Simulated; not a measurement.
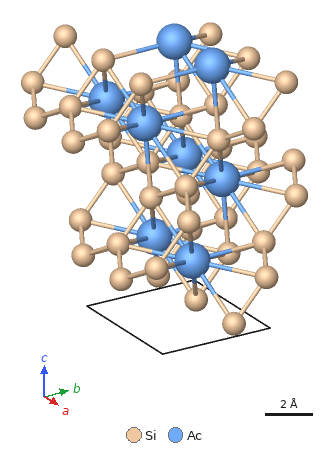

A slab of composition AcSi2 (cut from the P6/mmm phase), before the relaxation. Style: ball-and-stick. Shown: the 2 × 1 repeat of the cell, outlined in the plane, without the vacuum, slightly off an axis.

The slab is the (1 0 1) face of AcSi2.

Method: DFT PBE, scalar-relativistic, plane waves, PAW.

The input:
```yaml
crystal:
  lattice:
    - [4.2185570283, 0.0, 0.0]
    - [-2.1092785142, 5.8828650484, 0.0]
    - [0.0, 0.0, 25.9767411202]
  atoms:
    - { symbol: Si, position: [0.2821388324, 0.5642776648, 0.2887198192] }
    - { symbol: Si, position: [0.4106941619, 0.8213883238, 0.3622085777] }
    - { symbol: Ac, position: [0.6928329943, 0.3856659885, 0.3805807674] }
    - { symbol: Si, position: [0.9749718266, 0.9499436533, 0.398952957] }
    - { symbol: Si, position: [0.1035271561, 0.2070543123, 0.4724417155] }
    - { symbol: Ac, position: [0.3856659885, 0.771331977, 0.4908139052] }
    - { symbol: Si, position: [0.6678048209, 0.3356096418, 0.5091860948] }
    - { symbol: Si, position: [0.7963601504, 0.5927203008, 0.5826748534] }
    - { symbol: Ac, position: [0.0784989828, 0.1569979655, 0.601047043] }
    - { symbol: Si, position: [0.3606378151, 0.7212756303, 0.6194192326] }
    - { symbol: Si, position: [0.4891931446, 0.9783862893, 0.6929079912] }
    - { symbol: Ac, position: [0.771331977, 0.5426639541, 0.7112801808] }
basis:
  ecutwfc: 600
  ecutrho_ratio: 5
kpoints:
  mp_grid: { grid: [9, 6, 1] }
hamiltonian:
  xc: pbe
scf:
  occupations: { method: gaussian, width: 0.1 }
output:
  forces: true
  eigenvalues: true
  write_density: true
  write_potential: true
  elf: true
  volumetric_format: npy
relax:
  adjacent_minimum: "off"
  f_tol: 0.02
  max_steps: 60
efield:
  axis: 3
  dipole_correction: true
  ramp_width: 0.04
```

Command:
```bash
dft run input.yaml --threads 2 --pin off --max-ram 5632MiB --backend cpu --events-out ev --progress --plain --runs-dir out
```

### Predict the outcome.

The largest move relative to the structure's centre is that of Si1, 0.27 Å at 29° to the normal (+c side). Largest moves by element: Si 0.27 Å, Ac 0.24 Å. The cell doesn't change. Near-neighbour distances that change, for instance: Si10–Ac12 3.354 → 3.162 Å, Si1–Si2 2.436 → 2.246 Å, Si11–Ac12 3.354 → 3.229 Å, Si11–Ac12 (another image) 3.354 → 3.472 Å. Bond angles that change, for instance: Si2–Si1–Ac3 68.7° → 74.4°, Si10–Ac12–Si10 77.9° → 83.7°, Si10–Ac12–Si11 93.1° → 98.4°. Over 4 geometry steps the energy falls by 0.365 eV per cell of the calculation. Largest force component: 1.2 eV/Å at the start, 0.019 eV/Å at the end. Cost: 18 min on 2 threads of Arm Neoverse V1 (shared host), peak memory 3 GiB.

History of the run:

| step | E − E(0), meV/atom | largest force component, eV/Å |
| --- | --- | --- |
| 0 | 0.00 | 1.1578 |
| 1 | -26.48 | 0.5046 |
| 2 | -29.64 | 0.1810 |
| 3 | -30.32 | 0.0362 |
| 4 | -30.38 | 0.0194 |

Final geometry:

```xyz
12
Lattice="4.2186 0.0000 0.0000 -2.1093 5.8829 0.0000 0.0000 0.0000 25.9767" Properties=species:S:1:pos:R:3 pbc="T T T"
Si   -0.0041    3.4501    7.7321
Si   -0.0035    4.9112    9.4374
Ac    2.1067    2.2591    9.9003
Si    2.1061    5.6390   10.4045
Si   -0.0004    1.2277   12.2924
Ac    0.0009    4.5259   12.8025
Si    2.1093    1.9458   13.1925
Si    2.1116    3.4349   15.0921
Ac    0.0016    0.8549   15.6089
Si    0.0025    4.1841   16.0840
Si    0.0038    5.6664   17.9340
Ac    2.1120    3.2415   18.2431
```

The end point in the same view:

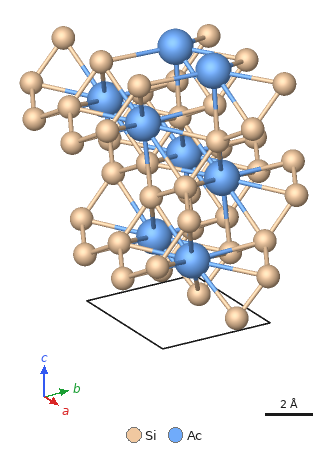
